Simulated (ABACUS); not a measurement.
## Band-structure run of NaTb$_{2}$Sc$_{2}$FeO$_{9}$

The run: band-structure run of NaTb$_{2}$Sc$_{2}$FeO$_{9}$ (P4/mmm, 15 atoms in the cell). Method and program: Kohn-Sham DFT of a periodic cell, PBEsol, SSSP 1.3 efficiency PBE (ABACUS 3.10.1).

The structure was built on a prototype by a generator; it need not be a known phase.

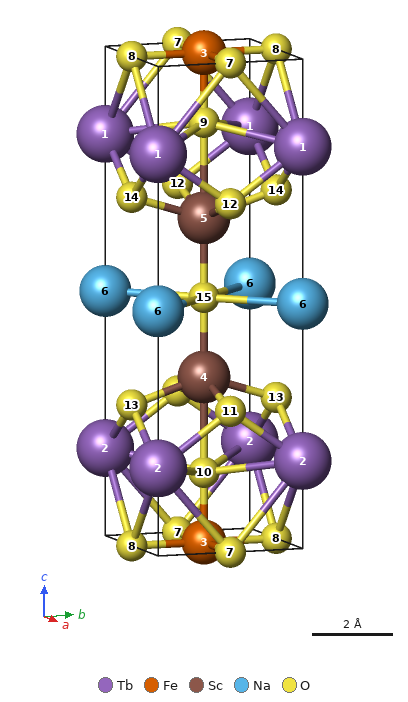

Figure 1. The input geometry (ball-and-stick view of the cell of the calculation, seen slightly off an axis; atoms are numbered from 1 in the order of the input). An atom can appear more than once, as a periodic image.

## The input
```python
"""ABACUS run from a structure file: ASE reads it, the script writes STRU, KPT and INPUT."""
import re
import subprocess
import spglib
from ase import Atoms
from ase.io import read
from ase.units import Bohr

atoms = read("NaTb2Sc2FeO9.cif")
cell, frac, numbers = spglib.standardize_cell((atoms.cell[:], atoms.get_scaled_positions(), atoms.numbers), to_primitive=True, symprec=1e-4)
atoms = Atoms(numbers=numbers, cell=cell, scaled_positions=frac, pbc=True)  # the primitive cell
atoms = atoms[(-atoms.numbers).argsort(kind="stable")]  # ABACUS lists atoms element by element
pseudo = {'Tb': 'Tb.paw.z_19.atompaw.wentzcovitch.v1.2.upf', 'Fe': 'Fe.pbe-spn-kjpaw_psl.0.2.1.UPF', 'Sc': 'Sc_ONCV_PBE-1.0.oncvpsp.upf', 'Na': 'na_pbe_v1.5.uspp.F.UPF', 'O': 'O.pbe-n-kjpaw_psl.0.1.UPF'}
orbital = {}
magmoms = [6.0, 6.0, 3.0, 0.0, 0.0, 0.0, 0.0, 0.0, 0.0, 0.0, 0.0, 0.0, 0.0, 0.0, 0.0]
kmesh = [5, 5, 2]
params = {
    'suffix': 'NaTb2Sc2FeO9',
    'calculation': 'scf',
    'basis_type': 'pw',
    'pseudo_dir': './',
    'symmetry': 1,
    'dft_functional': 'pbesol',
    'ecutwfc': 55,
    'pseudo_rcut': 10,
    'nspin': 2,
    'nbands': 98,
    'ks_solver': 'dav',
    'smearing_method': 'fd',
    'smearing_sigma': 0.00367493,
    'scf_thr': 1e-08,
    'scf_nmax': 100,
    'mixing_type': 'broyden',
    'mixing_beta': 0.4,
    'cal_force': 1,
    'cal_stress': 1,
    'ecutrho': 440,
    'out_chg': 1,
    'kpar': 8,
}

symbols = atoms.get_chemical_symbols()
elements = list(dict.fromkeys(symbols))
lines = ["ATOMIC_SPECIES"] + [f"{e} {atoms.get_masses()[symbols.index(e)]:.4f} {pseudo[e]}" for e in elements]
if orbital:
    lines += ["", "NUMERICAL_ORBITAL"] + [orbital[e] for e in elements]
lines += ["", "LATTICE_CONSTANT", f"{1 / Bohr:.10f}", "", "LATTICE_VECTORS"]
lines += [" ".join(f"{x:.10f}" for x in v) for v in atoms.cell]
lines += ["", "ATOMIC_POSITIONS", "Direct"]
for e in elements:
    lines += ["", e, "0.0", str(symbols.count(e))]
    for i, p in enumerate(atoms.get_scaled_positions(wrap=False)):
        if symbols[i] == e:
            mag = "" if magmoms is None else " mag " + " ".join(str(x) for x in (magmoms[i] if isinstance(magmoms[i], list) else [magmoms[i]]))
            lines.append(" ".join(f"{x:.10f}" for x in p) + " 1 1 1" + mag)
open("STRU", "w").write("\n".join(lines) + "\n")
open("KPT", "w").write("K_POINTS\n0\nGamma\n%d %d %d 0 0 0\n" % tuple(kmesh))
open("INPUT", "w").write("INPUT_PARAMETERS\n" + "".join(f"{k:<20s}{v}\n" for k, v in params.items()))

done = subprocess.run(['mpirun', '-np', '8', 'abacus'])
if done.returncode:
    raise SystemExit(done.returncode)
log = open("OUT.NaTb2Sc2FeO9/running_scf.log").read()
print("final energy (eV):", re.findall(r"FINAL_ETOT_IS (\S+)", log))
```

## File NaTb2Sc2FeO9.cif
```
data_NaTb2Sc2FeO9
_cell_length_a 3.86027000
_cell_length_b 3.86027000
_cell_length_c 12.40604000
_cell_angle_alpha 90.00000000
_cell_angle_beta 90.00000000
_cell_angle_gamma 90.00000000
_space_group_name_H-M_alt 'P4/mmm'
_space_group_name_Hall '-P 4 2'
_space_group_IT_number 123
loop_
_space_group_symop_operation_xyz
'x,y,z'
'-x,-y,-z'
'-y,x,z'
'y,-x,-z'
'-x,-y,z'
'x,y,-z'
'y,-x,z'
'-y,x,-z'
'x,-y,-z'
'-x,y,z'
'-y,-x,-z'
'y,x,z'
'-x,y,-z'
'x,-y,z'
'y,x,-z'
'-y,-x,z'
loop_
_atom_site_label
_atom_site_type_symbol
_atom_site_symmetry_multiplicity
_atom_site_Wyckoff_symbol
_atom_site_fract_x
_atom_site_fract_y
_atom_site_fract_z
_atom_site_occupancy
Na1 Na 1 b 0.0000000000 0.0000000000 0.5000000000 1
Tb1 Tb 2 g 0.0000000000 0.0000000000 0.8210200000 1
Sc1 Sc 2 h 0.5000000000 0.5000000000 0.3374900000 1
Fe1 Fe 1 c 0.5000000000 0.5000000000 0.0000000000 1
O1 O 2 f 0.0000000000 0.5000000000 0.0000000000 1
O2 O 2 h 0.5000000000 0.5000000000 0.8576700000 1
O3 O 4 i 0.0000000000 0.5000000000 0.2879000000 1
O4 O 1 d 0.5000000000 0.5000000000 0.5000000000 1
```

## File INPUT
```
INPUT_PARAMETERS
suffix              NaTb2Sc2FeO9
calculation         scf
basis_type          pw
pseudo_dir          ./
symmetry            1
dft_functional      pbesol
ecutwfc             55
pseudo_rcut         10
nspin               2
nbands              98
ks_solver           dav
smearing_method     fd
smearing_sigma      0.00367493
scf_thr             1e-08
scf_nmax            100
mixing_type         broyden
mixing_beta         0.4
cal_force           1
cal_stress          1
ecutrho             440
out_chg             1
kpar                8
```

## File STRU
```
ATOMIC_SPECIES
Tb 158.9254 Tb.paw.z_19.atompaw.wentzcovitch.v1.2.upf
Fe 55.8450 Fe.pbe-spn-kjpaw_psl.0.2.1.UPF
Sc 44.9559 Sc_ONCV_PBE-1.0.oncvpsp.upf
Na 22.9898 na_pbe_v1.5.uspp.F.UPF
O 15.9990 O.pbe-n-kjpaw_psl.0.1.UPF

LATTICE_CONSTANT
1.8897261258

LATTICE_VECTORS
3.8602700000 0.0000000000 0.0000000000
0.0000000000 3.8602700000 0.0000000000
0.0000000000 0.0000000000 12.4060400000

ATOMIC_POSITIONS
Direct

Tb
0.0
2
0.0000000000 0.0000000000 0.8210200000 1 1 1 mag 6.0
0.0000000000 0.0000000000 0.1789800000 1 1 1 mag 6.0

Fe
0.0
1
0.5000000000 0.5000000000 0.0000000000 1 1 1 mag 3.0

Sc
0.0
2
0.5000000000 0.5000000000 0.3374900000 1 1 1 mag 0.0
0.5000000000 0.5000000000 0.6625100000 1 1 1 mag 0.0

Na
0.0
1
0.0000000000 0.0000000000 0.5000000000 1 1 1 mag 0.0

O
0.0
9
0.0000000000 0.5000000000 0.0000000000 1 1 1 mag 0.0
0.5000000000 0.0000000000 0.0000000000 1 1 1 mag 0.0
0.5000000000 0.5000000000 0.8576700000 1 1 1 mag 0.0
0.5000000000 0.5000000000 0.1423300000 1 1 1 mag 0.0
0.0000000000 0.5000000000 0.2879000000 1 1 1 mag 0.0
0.0000000000 0.5000000000 0.7121000000 1 1 1 mag 0.0
0.5000000000 0.0000000000 0.2879000000 1 1 1 mag 0.0
0.5000000000 0.0000000000 0.7121000000 1 1 1 mag 0.0
0.5000000000 0.5000000000 0.5000000000 1 1 1 mag 0.0
```

## File KPT
```
K_POINTS
0
Gamma
5 5 2 0 0 0
```

Launched with:
```bash
OMP_NUM_THREADS=1 python run_abacus.py > log
```

## The program's output
```
ABACUS v3.10.1

               Atomic-orbital Based Ab-initio Computation at UStc

 ------------------------------------------------------------------------------------

 READING GENERAL INFORMATION
                           global_out_dir = OUT.NaTb2Sc2FeO9/
                           global_in_card = INPUT
                               pseudo_dir = ./
                              orbital_dir =
                                    DSIZE = 8
                                    GSIZE = 1

 READING UNITCELL INFORMATION
                                    ntype = 5
                  lattice constant (Bohr) = 1.88973
              lattice constant (Angstrom) = 1

 READING ATOM TYPE 1
                               atom label = Tb
                      L=0, number of zeta = 1
                      L=1, number of zeta = 1
                      L=2, number of zeta = 1
             number of atom for this type = 2
               magnetization of element 1 = 6

 READING ATOM TYPE 2
                               atom label = Fe
                      L=0, number of zeta = 1
                      L=1, number of zeta = 1
                      L=2, number of zeta = 1
             number of atom for this type = 1
               magnetization of element 2 = 3

 READING ATOM TYPE 3
                               atom label = Sc
                      L=0, number of zeta = 1
                      L=1, number of zeta = 1
                      L=2, number of zeta = 1
             number of atom for this type = 2
               magnetization of element 3 = 0

 READING ATOM TYPE 4
                               atom label = Na
                      L=0, number of zeta = 1
                      L=1, number of zeta = 1
                      L=2, number of zeta = 1
             number of atom for this type = 1
               magnetization of element 4 = 0

 READING ATOM TYPE 5
                               atom label = O
                      L=0, number of zeta = 1
                      L=1, number of zeta = 1
                      L=2, number of zeta = 1
             number of atom for this type = 9
               magnetization of element 5 = 0

                        TOTAL ATOM NUMBER = 15
DIRECT COORDINATES
    atom                   x                   y                   z     mag                  vx                  vy                  vz
taud_Tb1            0.0000000000        0.0000000000        0.8210200000  6.0000        0.0000000000        0.0000000000        0.0000000000
taud_Tb2            0.0000000000        0.0000000000        0.1789800000  6.0000        0.0000000000        0.0000000000        0.0000000000
taud_Fe1            0.5000000000        0.5000000000        0.0000000000  3.0000        0.0000000000        0.0000000000        0.0000000000
taud_Sc1            0.5000000000        0.5000000000        0.3374900000  0.0000        0.0000000000        0.0000000000        0.0000000000
taud_Sc2            0.5000000000        0.5000000000        0.6625100000  0.0000        0.0000000000        0.0000000000        0.0000000000
taud_Na1            0.0000000000        0.0000000000        0.5000000000  0.0000        0.0000000000        0.0000000000        0.0000000000
taud_O1            0.0000000000        0.5000000000        0.0000000000  0.0000        0.0000000000        0.0000000000        0.0000000000
taud_O2            0.5000000000        0.0000000000        0.0000000000  0.0000        0.0000000000        0.0000000000        0.0000000000
taud_O3            0.5000000000        0.5000000000        0.8576700000  0.0000        0.0000000000        0.0000000000        0.0000000000
taud_O4            0.5000000000        0.5000000000        0.1423300000  0.0000        0.0000000000        0.0000000000        0.0000000000
taud_O5            0.0000000000        0.5000000000        0.2879000000  0.0000        0.0000000000        0.0000000000        0.0000000000
taud_O6            0.0000000000        0.5000000000        0.7121000000  0.0000        0.0000000000        0.0000000000        0.0000000000
taud_O7            0.5000000000        0.0000000000        0.2879000000  0.0000        0.0000000000        0.0000000000        0.0000000000
taud_O8            0.5000000000        0.0000000000        0.7121000000  0.0000        0.0000000000        0.0000000000        0.0000000000
taud_O9            0.5000000000        0.5000000000        0.5000000000  0.0000        0.0000000000        0.0000000000        0.0000000000

                          Volume (Bohr^3) = 1247.57
                             Volume (A^3) = 184.871

 Lattice vectors: (Cartesian coordinate: in unit of a_0)
             +3.86027                  +0                  +0
                   +0            +3.86027                  +0
                   +0                  +0             +12.406
 Reciprocal vectors: (Cartesian coordinate: in unit of 2 pi/a_0)
            +0.259049                  -0                  +0
                   -0           +0.259049                  -0
                   +0                  -0          +0.0806059
 The esolver type has been set to : ksdft_pw

 !!!!!!!!!!!!!!!!!!!!!!!!!!!!!!!!!!!!!!!!!!!!!!!!!!!!!!!!!
                         NOTICE
 !!!!!!!!!!!!!!!!!!!!!!!!!!!!!!!!!!!!!!!!!!!!!!!!!!!!!!!!!

 PAW POTENTIAL IS NOT SUPPORTED
 CHECK IN FILE : OUT.NaTb2Sc2FeO9/warning.log

 !!!!!!!!!!!!!!!!!!!!!!!!!!!!!!!!!!!!!!!!!!!!!!!!!!!!!!!!!
                         NOTICE
 !!!!!!!!!!!!!!!!!!!!!!!!!!!!!!!!!!!!!!!!!!!!!!!!!!!!!!!!!
 Check in file : OUT.NaTb2Sc2FeO9/warning.log
```

## Standard output
```
ABACUS v3.10.1

               Atomic-orbital Based Ab-initio Computation at UStc

 !!!!!!!!!!!!!!!!!!!!!!!!!!!!!!!!!!!!!!!!!!!!!!!!!!!!!!!!!
                         NOTICE
 !!!!!!!!!!!!!!!!!!!!!!!!!!!!!!!!!!!!!!!!!!!!!!!!!!!!!!!!!

 PAW POTENTIAL IS NOT SUPPORTED
 CHECK IN FILE : OUT.NaTb2Sc2FeO9/warning.log

 !!!!!!!!!!!!!!!!!!!!!!!!!!!!!!!!!!!!!!!!!!!!!!!!!!!!!!!!!
                         NOTICE
 !!!!!!!!!!!!!!!!!!!!!!!!!!!!!!!!!!!!!!!!!!!!!!!!!!!!!!!!!
```

## File warning.log
```
Pseudopot_upf::read_pseudo_upf201_header  warning : PAW POTENTIAL IS NOT SUPPORTED
```

## Outcome

| quantity | value |
| --- | --- |
| outcome | refused by the program |
| space group (tolerance 0.01 Å) | P4/mmm (123) |
| electrons treated | 139 |
| hardware | 8 threads of Intel Xeon @ 2.90GHz (Ice Lake), 32 GiB of memory available, shared host |

The program refused the input: “PAW POTENTIAL IS NOT SUPPORTED”

Timing: the PBEsol band structure behind this (15 atoms in its input) lasted 0.83 s of wall time on 8 MPI ranks of Intel Xeon Platinum 8375C (Ice Lake). The machine was shared with other jobs, which can slow a run.
